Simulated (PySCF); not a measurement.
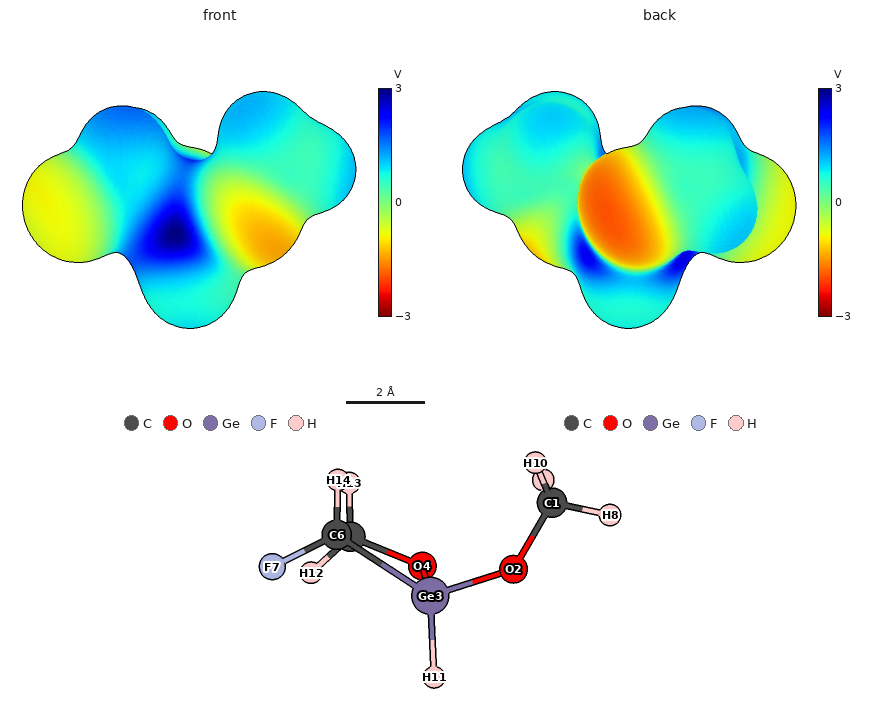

*C$_{3}$H$_{7}$FGeO$_{2}$. The molecular electrostatic potential painted on the density surface at 0.004 e/bohr³, seen from the front and from behind; red is negative and blue positive. The bare structure is drawn below in the same view.*

Geometry: GFN2-xTB.

All numbers below come from wB97X-D/def2-SVPD, SCF density, gas phase (PySCF 2.14.0).

Input file:

```
{"job": {"kind": "uv", "xc": "wB97X-D", "basis": "def2-SVPD", "nstates": 8, "ntriplets": 3}, "charge": 0, "multiplicity": 1}
C      2.317931     0.749686    -0.604733
O      1.864562    -0.512689    -0.147392
Ge     0.224155    -1.051868     0.097022
O     -0.889610    -0.438712    -1.217277
C     -1.932673     0.016803    -0.360410
C     -1.289605    -0.032492     1.024390
F     -2.033488    -0.698329     1.957991
H      3.268827     0.579127    -1.110678
H      1.614434     1.200513    -1.307432
H      2.475904     1.427324     0.236920
H      0.456998    -2.547185     0.163617
H     -2.790371    -0.658378    -0.408357
H     -2.241277     1.017273    -0.667793
H     -1.046465     0.948454     1.442067
```

Command:

```sh
OMP_NUM_THREADS=1 python probes_run.py task.json out
```

> Where is the surface potential most negative and most positive?

The most negative region (about −1.9 V) lies over O4, the most positive (about +2.8 V) over Ge3. O4 is a likely acceptor of a hydrogen bond.

> What dipole moment does the calculation give?

Its dipole moment is 1.63 D.

The TDDFT wB97X-D/def2-SVPD run behind this (14 atoms in its input) needed 76 s of wall time on one thread of Arm Neoverse V1, with a peak memory of 0.95 GiB. The host was shared, so the time is rough.
